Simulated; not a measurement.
# HfPH6ClO3: molecular dynamics (part 1 of 4)

The run: molecular dynamics of HfPH6ClO3. Method and program: RKS B3LYP/def2-SVP.

It belongs to a series of runs on one base structure; here: dynamics from the highest image of the converged band. Figures and captions count atoms from 1; the log counts them from 0 in places.

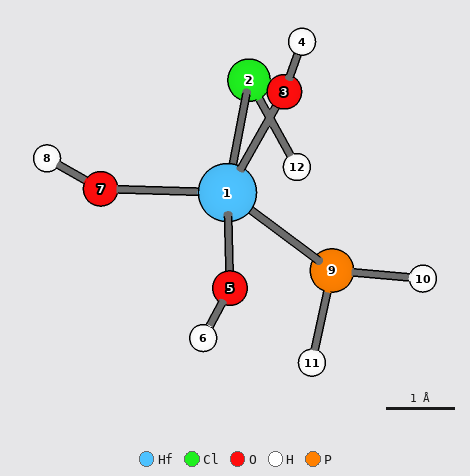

*The structure as given in the input (ball-and-stick view, seen at a tilt; atoms are numbered from 1 in the order of the input). Sticks mark near contacts.*

Bond lengths as drawn: Cl–H 1.49 Å, Cl–Hf 2.99 Å, Hf–O 1.93 to 1.94 Å, Hf–P 2.73 Å, H–O 0.96 Å and H–P 1.42 Å.

The input
```yaml
crystal:
  periodic: [false, false, false]
  atoms:
    - { symbol: Hf, position_ang: [0.268859, 0.150683, -0.173162] }
    - { symbol: Cl, position_ang: [1.237006, -0.709069, 2.521193] }
    - { symbol: O, position_ang: [1.683091, -0.978256, -0.840088] }
    - { symbol: H, position_ang: [2.246287, -1.625509, -1.265736] }
    - { symbol: O, position_ang: [-0.288588, 1.162159, -1.72153] }
    - { symbol: H, position_ang: [-0.956958, 1.55617, -2.286135] }
    - { symbol: O, position_ang: [-1.404206, -0.60388, 0.447216] }
    - { symbol: H, position_ang: [-1.928022, -1.280535, 0.882195] }
    - { symbol: P, position_ang: [1.135552, 2.198625, 1.417796] }
    - { symbol: H, position_ang: [2.302302, 2.792706, 0.870239] }
    - { symbol: H, position_ang: [0.276324, 3.328265, 1.457627] }
    - { symbol: H, position_ang: [1.316553, 0.779843, 2.518382] }
basis:
  gaussian: { orbitals: def2-SVP }
hamiltonian:
  xc: b3lyp
md:
  timestep: 0.5
  n_steps: 200
  ensemble: nve
  temperature: 300.0
  initial_velocities: maxwell_boltzmann
  seed: 3108
```

Run on 4 threads of Arm Neoverse V1, 24 GiB of memory available, shared host.

Command:
```bash
dft run input.yaml --threads 4 --pin off --max-ram 5120MiB --backend cpu --events-out ev --progress --plain --runs-dir out
```

What the program printed
```
Engine: dft, aarch64-unknown-linux-gnu
Functional definition: B3LYP
  parameter a0 = 0.2
  parameter ax = 0.72
  parameter ac = 0.81
  exchange = (1 - a0 - ax)*slater_x + ax*b88_x + a0*exact_x
  correlation = (1 - ac)*vwn_rpa_c + ac*lyp_c
1435 factors; integrals over basis functions are off by at most 2.4e-4 eV
mean field evaluation 1: about -29336.4465 eV, gradient 9.5e1 eV
mean field evaluation 2: about -29251.0308 eV, gradient 2.3e2 eV
mean field evaluation 4: about -29352.2756 eV, gradient 8.6e0 eV
mean field evaluation 8: about -29352.5162 eV, gradient 2.6e-1 eV
mean field evaluation 16: about -29352.5164 eV, gradient 2.5e-5 eV
mean field -29352.51640818 eV, -1078.6850821505 hartree, gradient 2.5e-5 eV, S^2 0.000000; 0 other end points of the search recorded, 0 dependent functions left out
the calculation of the forces begins
reference -29352.51677703 eV, -1078.6850957054 hartree; 37, 37 occupied and 103, 103 virtual orbitals, 1435 factors
md step     0: t =     0.00 fs  T =   300.0 K  F+E_penalty+E_count = -29352.51640818 eV  E_kin = 0.387780 eV  conserved = -29352.12862819 eV  (29 SCF iters)
these checks for a lower state are left out or cut short: starts, cluster_reference, orbital_swaps, neighbouring_geometries, increment
1435 factors; integrals over basis functions are off by at most 2.3e-4 eV
mean field -29352.51399369 eV, -1078.6849934194 hartree, gradient 7.3e-6 eV, S^2 0.000000; 0 other end points of the search recorded, 0 dependent functions left out
the calculation of the forces begins
reference -29352.51436287 eV, -1078.6850069868 hartree; 37, 37 occupied and 103, 103 virtual orbitals, 1435 factors
md step     1: t =     0.50 fs  T =   298.1 K  F+E_penalty+E_count = -29352.51399369 eV  E_kin = 0.385375 eV  conserved = -29352.12861827 eV  (31 SCF iters)
[... from here on the SCF iterations and repeated set-up lines of each step are left out, up to the last step ...]
md step     2: t =     1.00 fs  T =   293.7 K  F+E_penalty+E_count = -29352.50817253 eV  E_kin = 0.379652 eV  conserved = -29352.12852103 eV  (31 SCF iters)
md step     3: t =     1.50 fs  T =   288.0 K  F+E_penalty+E_count = -29352.50060692 eV  E_kin = 0.372218 eV  conserved = -29352.12838907 eV  (32 SCF iters)
md step     4: t =     2.00 fs  T =   282.5 K  F+E_penalty+E_count = -29352.49347307 eV  E_kin = 0.365187 eV  conserved = -29352.12828619 eV  (32 SCF iters)
md step     5: t =     2.50 fs  T =   278.7 K  F+E_penalty+E_count = -29352.48845204 eV  E_kin = 0.360194 eV  conserved = -29352.12825830 eV  (32 SCF iters)
md step     6: t =     3.00 fs  T =   276.7 K  F+E_penalty+E_count = -29352.48599714 eV  E_kin = 0.357681 eV  conserved = -29352.12831659 eV  (32 SCF iters)
md step     7: t =     3.50 fs  T =   276.0 K  F+E_penalty+E_count = -29352.48516075 eV  E_kin = 0.356728 eV  conserved = -29352.12843272 eV  (33 SCF iters)
md step     8: t =     4.00 fs  T =   275.0 K  F+E_penalty+E_count = -29352.48404620 eV  E_kin = 0.355497 eV  conserved = -29352.12854939 eV  (33 SCF iters)
md step     9: t =     4.50 fs  T =   272.4 K  F+E_penalty+E_count = -29352.48071522 eV  E_kin = 0.352111 eV  conserved = -29352.12860417 eV  (32 SCF iters)
md step    10: t =     5.00 fs  T =   267.4 K  F+E_penalty+E_count = -29352.47417130 eV  E_kin = 0.345610 eV  conserved = -29352.12856087 eV  (32 SCF iters)
md step    11: t =     5.50 fs  T =   260.3 K  F+E_penalty+E_count = -29352.46492554 eV  E_kin = 0.336491 eV  conserved = -29352.12843487 eV  (32 SCF iters)
md step    12: t =     6.00 fs  T =   252.6 K  F+E_penalty+E_count = -29352.45476644 eV  E_kin = 0.326474 eV  conserved = -29352.12829269 eV  (32 SCF iters)
md step    13: t =     6.50 fs  T =   245.7 K  F+E_penalty+E_count = -29352.44576148 eV  E_kin = 0.317546 eV  conserved = -29352.12821544 eV  (32 SCF iters)
md step    14: t =     7.00 fs  T =   240.4 K  F+E_penalty+E_count = -29352.43904214 eV  E_kin = 0.310796 eV  conserved = -29352.12824659 eV  (32 SCF iters)
md step    15: t =     7.50 fs  T =   236.6 K  F+E_penalty+E_count = -29352.43415106 eV  E_kin = 0.305788 eV  conserved = -29352.12836265 eV  (32 SCF iters)
md step    16: t =     8.00 fs  T =   232.8 K  F+E_penalty+E_count = -29352.42939105 eV  E_kin = 0.300902 eV  conserved = -29352.12848952 eV  (33 SCF iters)
md step    17: t =     8.50 fs  T =   227.7 K  F+E_penalty+E_count = -29352.42292924 eV  E_kin = 0.294377 eV  conserved = -29352.12855230 eV  (33 SCF iters)
md step    18: t =     9.00 fs  T =   220.8 K  F+E_penalty+E_count = -29352.41392401 eV  E_kin = 0.285406 eV  conserved = -29352.12851837 eV  (30 SCF iters)
md step    19: t =     9.50 fs  T =   212.4 K  F+E_penalty+E_count = -29352.40301753 eV  E_kin = 0.274608 eV  conserved = -29352.12840943 eV  (33 SCF iters)
md step    20: t =    10.00 fs  T =   204.0 K  F+E_penalty+E_count = -29352.39200288 eV  E_kin = 0.263721 eV  conserved = -29352.12828193 eV  (33 SCF iters)
md step    21: t =    10.50 fs  T =   197.1 K  F+E_penalty+E_count = -29352.38294157 eV  E_kin = 0.254745 eV  conserved = -29352.12819666 eV  (33 SCF iters)
md step    22: t =    11.00 fs  T =   192.6 K  F+E_penalty+E_count = -29352.37720522 eV  E_kin = 0.249013 eV  conserved = -29352.12819250 eV  (33 SCF iters)
md step    23: t =    11.50 fs  T =   190.8 K  F+E_penalty+E_count = -29352.37486246 eV  E_kin = 0.246591 eV  conserved = -29352.12827131 eV  (33 SCF iters)
md step    24: t =    12.00 fs  T =   190.5 K  F+E_penalty+E_count = -29352.37464893 eV  E_kin = 0.246251 eV  conserved = -29352.12839778 eV  (32 SCF iters)
md step    25: t =    12.50 fs  T =   190.3 K  F+E_penalty+E_count = -29352.37453176 eV  E_kin = 0.246020 eV  conserved = -29352.12851193 eV  (33 SCF iters)
md step    26: t =    13.00 fs  T =   188.8 K  F+E_penalty+E_count = -29352.37265871 eV  E_kin = 0.244104 eV  conserved = -29352.12855447 eV  (33 SCF iters)
md step    27: t =    13.50 fs  T =   185.5 K  F+E_penalty+E_count = -29352.36828548 eV  E_kin = 0.239788 eV  conserved = -29352.12849794 eV  (33 SCF iters)
md step    28: t =    14.00 fs  T =   180.9 K  F+E_penalty+E_count = -29352.36219828 eV  E_kin = 0.233830 eV  conserved = -29352.12836801 eV  (33 SCF iters)
md step    29: t =    14.50 fs  T =   176.5 K  F+E_penalty+E_count = -29352.35631725 eV  E_kin = 0.228081 eV  conserved = -29352.12823635 eV  (33 SCF iters)
md step    30: t =    15.00 fs  T =   173.6 K  F+E_penalty+E_count = -29352.35260662 eV  E_kin = 0.224426 eV  conserved = -29352.12818050 eV  (32 SCF iters)
md step    31: t =    15.50 fs  T =   173.0 K  F+E_penalty+E_count = -29352.35190345 eV  E_kin = 0.223670 eV  conserved = -29352.12823379 eV  (32 SCF iters)
md step    32: t =    16.00 fs  T =   174.1 K  F+E_penalty+E_count = -29352.35341224 eV  E_kin = 0.225049 eV  conserved = -29352.12836353 eV  (32 SCF iters)
md step    33: t =    16.50 fs  T =   175.4 K  F+E_penalty+E_count = -29352.35519386 eV  E_kin = 0.226700 eV  conserved = -29352.12849383 eV  (31 SCF iters)
md step    34: t =    17.00 fs  T =   175.4 K  F+E_penalty+E_count = -29352.35530621 eV  E_kin = 0.226751 eV  conserved = -29352.12855542 eV  (32 SCF iters)
md step    35: t =    17.50 fs  T =   173.6 K  F+E_penalty+E_count = -29352.35285786 eV  E_kin = 0.224333 eV  conserved = -29352.12852448 eV  (31 SCF iters)
md step    36: t =    18.00 fs  T =   170.2 K  F+E_penalty+E_count = -29352.34838609 eV  E_kin = 0.219959 eV  conserved = -29352.12842730 eV  (31 SCF iters)
md step    37: t =    18.50 fs  T =   166.4 K  F+E_penalty+E_count = -29352.34345542 eV  E_kin = 0.215135 eV  conserved = -29352.12832029 eV  (30 SCF iters)
md step    38: t =    19.00 fs  T =   163.6 K  F+E_penalty+E_count = -29352.33978393 eV  E_kin = 0.211525 eV  conserved = -29352.12825934 eV  (33 SCF iters)
md step    39: t =    19.50 fs  T =   162.5 K  F+E_penalty+E_count = -29352.33836477 eV  E_kin = 0.210089 eV  conserved = -29352.12827585 eV  (32 SCF iters)
md step    40: t =    20.00 fs  T =   162.9 K  F+E_penalty+E_count = -29352.33896905 eV  E_kin = 0.210604 eV  conserved = -29352.12836480 eV  (33 SCF iters)
md step    41: t =    20.50 fs  T =   163.8 K  F+E_penalty+E_count = -29352.34022592 eV  E_kin = 0.211740 eV  conserved = -29352.12848601 eV  (34 SCF iters)
md step    42: t =    21.00 fs  T =   163.8 K  F+E_penalty+E_count = -29352.34025703 eV  E_kin = 0.211678 eV  conserved = -29352.12857879 eV  (34 SCF iters)
md step    43: t =    21.50 fs  T =   161.7 K  F+E_penalty+E_count = -29352.33762526 eV  E_kin = 0.209036 eV  conserved = -29352.12858885 eV  (33 SCF iters)
md step    44: t =    22.00 fs  T =   157.6 K  F+E_penalty+E_count = -29352.33217557 eV  E_kin = 0.203677 eV  conserved = -29352.12849820 eV  (33 SCF iters)
md step    45: t =    22.50 fs  T =   152.4 K  F+E_penalty+E_count = -29352.32530238 eV  E_kin = 0.196960 eV  conserved = -29352.12834281 eV  (33 SCF iters)
md step    46: t =    23.00 fs  T =   147.9 K  F+E_penalty+E_count = -29352.31938437 eV  E_kin = 0.191183 eV  conserved = -29352.12820096 eV  (33 SCF iters)
md step    47: t =    23.50 fs  T =   145.8 K  F+E_penalty+E_count = -29352.31658520 eV  E_kin = 0.188435 eV  conserved = -29352.12815009 eV  (32 SCF iters)
md step    48: t =    24.00 fs  T =   146.6 K  F+E_penalty+E_count = -29352.31767967 eV  E_kin = 0.189462 eV  conserved = -29352.12821798 eV  (33 SCF iters)
md step    49: t =    24.50 fs  T =   149.5 K  F+E_penalty+E_count = -29352.32163456 eV  E_kin = 0.193270 eV  conserved = -29352.12836469 eV  (31 SCF iters)
md step    50: t =    25.00 fs  T =   152.9 K  F+E_penalty+E_count = -29352.32620999 eV  E_kin = 0.197700 eV  conserved = -29352.12850993 eV  (32 SCF iters)
md step    51: t =    25.50 fs  T =   155.2 K  F+E_penalty+E_count = -29352.32917790 eV  E_kin = 0.200594 eV  conserved = -29352.12858345 eV  (32 SCF iters)
md step    52: t =    26.00 fs  T =   155.4 K  F+E_penalty+E_count = -29352.32940639 eV  E_kin = 0.200846 eV  conserved = -29352.12856077 eV  (32 SCF iters)
md step    53: t =    26.50 fs  T =   153.8 K  F+E_penalty+E_count = -29352.32725001 eV  E_kin = 0.198782 eV  conserved = -29352.12846775 eV  (33 SCF iters)
md step    54: t =    27.00 fs  T =   151.5 K  F+E_penalty+E_count = -29352.32416215 eV  E_kin = 0.195803 eV  conserved = -29352.12835924 eV  (33 SCF iters)
md step    55: t =    27.50 fs  T =   149.7 K  F+E_penalty+E_count = -29352.32184592 eV  E_kin = 0.193556 eV  conserved = -29352.12828974 eV  (33 SCF iters)
md step    56: t =    28.00 fs  T =   149.4 K  F+E_penalty+E_count = -29352.32139769 eV  E_kin = 0.193107 eV  conserved = -29352.12829043 eV  (29 SCF iters)
md step    57: t =    28.50 fs  T =   150.4 K  F+E_penalty+E_count = -29352.32281461 eV  E_kin = 0.194457 eV  conserved = -29352.12835762 eV  (33 SCF iters)
md step    58: t =    29.00 fs  T =   152.1 K  F+E_penalty+E_count = -29352.32505357 eV  E_kin = 0.196599 eV  conserved = -29352.12845428 eV  (33 SCF iters)
md step    59: t =    29.50 fs  T =   153.3 K  F+E_penalty+E_count = -29352.32661673 eV  E_kin = 0.198092 eV  conserved = -29352.12852444 eV  (33 SCF iters)
md step    60: t =    30.00 fs  T =   153.1 K  F+E_penalty+E_count = -29352.32642583 eV  E_kin = 0.197907 eV  conserved = -29352.12851915 eV  (33 SCF iters)
md step    61: t =    30.50 fs  T =   151.7 K  F+E_penalty+E_count = -29352.32457343 eV  E_kin = 0.196148 eV  conserved = -29352.12842554 eV  (32 SCF iters)
md step    62: t =    31.00 fs  T =   150.3 K  F+E_penalty+E_count = -29352.32250478 eV  E_kin = 0.194222 eV  conserved = -29352.12828272 eV  (31 SCF iters)
md step    63: t =    31.50 fs  T =   150.3 K  F+E_penalty+E_count = -29352.32240370 eV  E_kin = 0.194236 eV  conserved = -29352.12816766 eV  (31 SCF iters)
md step    64: t =    32.00 fs  T =   153.1 K  F+E_penalty+E_count = -29352.32601591 eV  E_kin = 0.197865 eV  conserved = -29352.12815138 eV  (31 SCF iters)
md step    65: t =    32.50 fs  T =   158.8 K  F+E_penalty+E_count = -29352.33357641 eV  E_kin = 0.205324 eV  conserved = -29352.12825252 eV  (31 SCF iters)
md step    66: t =    33.00 fs  T =   166.4 K  F+E_penalty+E_count = -29352.34353359 eV  E_kin = 0.215110 eV  conserved = -29352.12842375 eV  (31 SCF iters)
md step    67: t =    33.50 fs  T =   173.8 K  F+E_penalty+E_count = -29352.35327123 eV  E_kin = 0.224689 eV  conserved = -29352.12858219 eV  (30 SCF iters)
md step    68: t =    34.00 fs  T =   179.3 K  F+E_penalty+E_count = -29352.36037700 eV  E_kin = 0.231719 eV  conserved = -29352.12865818 eV  (30 SCF iters)
md step    69: t =    34.50 fs  T =   181.9 K  F+E_penalty+E_count = -29352.36371496 eV  E_kin = 0.235085 eV  conserved = -29352.12862987 eV  (31 SCF iters)
md step    70: t =    35.00 fs  T =   182.0 K  F+E_penalty+E_count = -29352.36377823 eV  E_kin = 0.235254 eV  conserved = -29352.12852374 eV  (31 SCF iters)
md step    71: t =    35.50 fs  T =   180.9 K  F+E_penalty+E_count = -29352.36228365 eV  E_kin = 0.233890 eV  conserved = -29352.12839394 eV  (31 SCF iters)
md step    72: t =    36.00 fs  T =   180.3 K  F+E_penalty+E_count = -29352.36132473 eV  E_kin = 0.233030 eV  conserved = -29352.12829441 eV  (32 SCF iters)
md step    73: t =    36.50 fs  T =   181.2 K  F+E_penalty+E_count = -29352.36250700 eV  E_kin = 0.234247 eV  conserved = -29352.12826016 eV  (32 SCF iters)
md step    74: t =    37.00 fs  T =   184.2 K  F+E_penalty+E_count = -29352.36638957 eV  E_kin = 0.238093 eV  conserved = -29352.12829621 eV  (33 SCF iters)
md step    75: t =    37.50 fs  T =   188.8 K  F+E_penalty+E_count = -29352.37240706 eV  E_kin = 0.244030 eV  conserved = -29352.12837719 eV  (30 SCF iters)
md step    76: t =    38.00 fs  T =   194.0 K  F+E_penalty+E_count = -29352.37927742 eV  E_kin = 0.250820 eV  conserved = -29352.12845719 eV  (33 SCF iters)
md step    77: t =    38.50 fs  T =   199.0 K  F+E_penalty+E_count = -29352.38572796 eV  E_kin = 0.257237 eV  conserved = -29352.12849065 eV  (33 SCF iters)
md step    78: t =    39.00 fs  T =   203.3 K  F+E_penalty+E_count = -29352.39119981 eV  E_kin = 0.262740 eV  conserved = -29352.12845937 eV  (33 SCF iters)
md step    79: t =    39.50 fs  T =   207.1 K  F+E_penalty+E_count = -29352.39611838 eV  E_kin = 0.267729 eV  conserved = -29352.12838925 eV  (32 SCF iters)
md step    80: t =    40.00 fs  T =   211.3 K  F+E_penalty+E_count = -29352.40149067 eV  E_kin = 0.273152 eV  conserved = -29352.12833916 eV  (32 SCF iters)
md step    81: t =    40.50 fs  T =   216.4 K  F+E_penalty+E_count = -29352.40801660 eV  E_kin = 0.279655 eV  conserved = -29352.12836144 eV  (33 SCF iters)
md step    82: t =    41.00 fs  T =   221.9 K  F+E_penalty+E_count = -29352.41531385 eV  E_kin = 0.286853 eV  conserved = -29352.12846035 eV  (33 SCF iters)
md step    83: t =    41.50 fs  T =   226.9 K  F+E_penalty+E_count = -29352.42186618 eV  E_kin = 0.293282 eV  conserved = -29352.12858429 eV  (31 SCF iters)
md step    84: t =    42.00 fs  T =   229.9 K  F+E_penalty+E_count = -29352.42580881 eV  E_kin = 0.297149 eV  conserved = -29352.12865933 eV  (31 SCF iters)
md step    85: t =    42.50 fs  T =   230.1 K  F+E_penalty+E_count = -29352.42605308 eV  E_kin = 0.297417 eV  conserved = -29352.12863559 eV  (31 SCF iters)
md step    86: t =    43.00 fs  T =   227.9 K  F+E_penalty+E_count = -29352.42303864 eV  E_kin = 0.294522 eV  conserved = -29352.12851709 eV  (31 SCF iters)
md step    87: t =    43.50 fs  T =   224.6 K  F+E_penalty+E_count = -29352.41868025 eV  E_kin = 0.290327 eV  conserved = -29352.12835365 eV  (32 SCF iters)
md step    88: t =    44.00 fs  T =   222.3 K  F+E_penalty+E_count = -29352.41559061 eV  E_kin = 0.287376 eV  conserved = -29352.12821458 eV  (31 SCF iters)
md step    89: t =    44.50 fs  T =   222.7 K  F+E_penalty+E_count = -29352.41599072 eV  E_kin = 0.287833 eV  conserved = -29352.12815774 eV  (32 SCF iters)
md step    90: t =    45.00 fs  T =   226.4 K  F+E_penalty+E_count = -29352.42079138 eV  E_kin = 0.292583 eV  conserved = -29352.12820818 eV  (32 SCF iters)
md step    91: t =    45.50 fs  T =   232.7 K  F+E_penalty+E_count = -29352.42919492 eV  E_kin = 0.300846 eV  conserved = -29352.12834938 eV  (33 SCF iters)
md step    92: t =    46.00 fs  T =   240.2 K  F+E_penalty+E_count = -29352.43896001 eV  E_kin = 0.310432 eV  conserved = -29352.12852802 eV  (32 SCF iters)
md step    93: t =    46.50 fs  T =   246.5 K  F+E_penalty+E_count = -29352.44725015 eV  E_kin = 0.318578 eV  conserved = -29352.12867245 eV  (33 SCF iters)
md step    94: t =    47.00 fs  T =   249.9 K  F+E_penalty+E_count = -29352.45176479 eV  E_kin = 0.323043 eV  conserved = -29352.12872157 eV  (30 SCF iters)
md step    95: t =    47.50 fs  T =   249.9 K  F+E_penalty+E_count = -29352.45168634 eV  E_kin = 0.323029 eV  conserved = -29352.12865685 eV  (33 SCF iters)
md step    96: t =    48.00 fs  T =   247.1 K  F+E_penalty+E_count = -29352.44796420 eV  E_kin = 0.319448 eV  conserved = -29352.12851603 eV  (33 SCF iters)
md step    97: t =    48.50 fs  T =   243.2 K  F+E_penalty+E_count = -29352.44273429 eV  E_kin = 0.314359 eV  conserved = -29352.12837536 eV  (32 SCF iters)
md step    98: t =    49.00 fs  T =   239.7 K  F+E_penalty+E_count = -29352.43816068 eV  E_kin = 0.309857 eV  conserved = -29352.12830407 eV  (31 SCF iters)
md step    99: t =    49.50 fs  T =   237.6 K  F+E_penalty+E_count = -29352.43538455 eV  E_kin = 0.307062 eV  conserved = -29352.12832266 eV  (32 SCF iters)
md step   100: t =    50.00 fs  T =   236.6 K  F+E_penalty+E_count = -29352.43420319 eV  E_kin = 0.305806 eV  conserved = -29352.12839669 eV  (31 SCF iters)
md step   101: t =    50.50 fs  T =   236.0 K  F+E_penalty+E_count = -29352.43357584 eV  E_kin = 0.305108 eV  conserved = -29352.12846805 eV  (31 SCF iters)
md step   102: t =    51.00 fs  T =   235.2 K  F+E_penalty+E_count = -29352.43249780 eV  E_kin = 0.304003 eV  conserved = -29352.12849482 eV  (32 SCF iters)
md step   103: t =    51.50 fs  T =   233.8 K  F+E_penalty+E_count = -29352.43064127 eV  E_kin = 0.302170 eV  conserved = -29352.12847131 eV  (31 SCF iters)
md step   104: t =    52.00 fs  T =   232.1 K  F+E_penalty+E_count = -29352.42844547 eV  E_kin = 0.300023 eV  conserved = -29352.12842236 eV  (32 SCF iters)
```

The B3LYP/def2-SVP dynamics run behind this (12 atoms in its input) took 11 min (wall time) on 4 threads of Arm Neoverse V1. The machine was shared, so the time is rough. The program was a development build.
